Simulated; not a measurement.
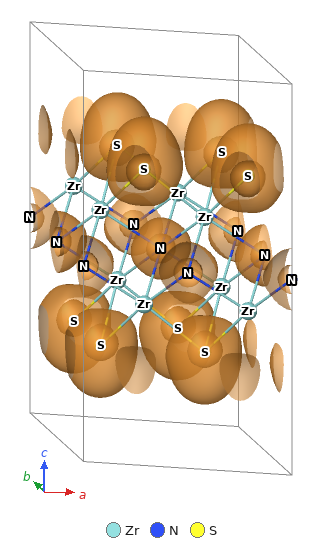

Figure. Zr2S2N (slab). Isosurface of the ELF at 0.7 (orange), seen at an oblique angle. Only the valence region is drawn (cores and ρ < 0.01 e/Å³ removed). Sticks mark near contacts.

Not relaxed (largest force 0.3 eV/Å); computed without spin polarisation.

These are results of DFT PBE+D3(BJ), scalar-relativistic, plane waves, PAW, not measurements.

In a PAW calculation such maps are meaningful between the atoms, not at the nuclei.

Input file:

```
crystal:
  lattice:
    - [3.295, 0.0, 0.0]
    - [-1.6475, 2.8535537055, 0.0]
    - [0.0, 0.0, 36.587328396]
  atoms:
    - { symbol: Zr, position: [0.3333333333, 0.6666666667, 0.500558025] }
    - { symbol: Zr, position: [0.6666666667, 0.3333333333, 0.428725459] }
    - { symbol: "N", position: [0.0, 0.0, 0.464641742] }
    - { symbol: S, position: [0.6666666667, 0.3333333333, 0.5445601216] }
    - { symbol: S, position: [0.3333333333, 0.6666666667, 0.3847233624] }
  periodic: [true, true, false]
basis:
  ecutwfc: 420
kpoints:
  mp_grid: { grid: [12, 12, 1] }
hamiltonian:
  xc: pbe
  dispersion: d3bj
scf:
  occupations: { method: gaussian, width: 0.1 }
output:
  forces: true
  stress: true
  eigenvalues: true
  write_density: true
  write_potential: true
  elf: true
  volumetric_format: npy
```

Launched as:

```sh
dft run input.yaml --threads 1 --pin off --max-ram 3072MiB --backend cpu --events-out ev --progress --plain --runs-dir out
```

Question: What do the ELF domains correspond to?

Answer: The ELF exceeds this value in one region wrapped around N (its valence shell) and two regions wrapped around S (the valence shell of each), counted in one cell of 5 atoms. Counts are for one cell; the picture repeats the cell along the surface. Profiles from the grid: Zr–N (2.31 Å): the ELF peaks at about 0.80 in the valence shell of N, 0.6 Å from its nucleus, and drops to about 0.15 between the two atoms: no localised pair shows between them. Zr–S (2.49 Å): the ELF peaks at about 0.85 in the valence shell of S, 0.8 Å from its nucleus, and is about 0.35 at the midpoint.

Question: Metal or insulator at this level of theory?

Answer: It is gapless in this calculation (a metal or semimetal).

Run time: the PBE+D3(BJ) single point behind this (5 atoms in its input) needed 16 s (wall time) on one thread of Arm Neoverse V1, with a peak memory of 0.55 GiB. The host was shared, and the program was a development build.
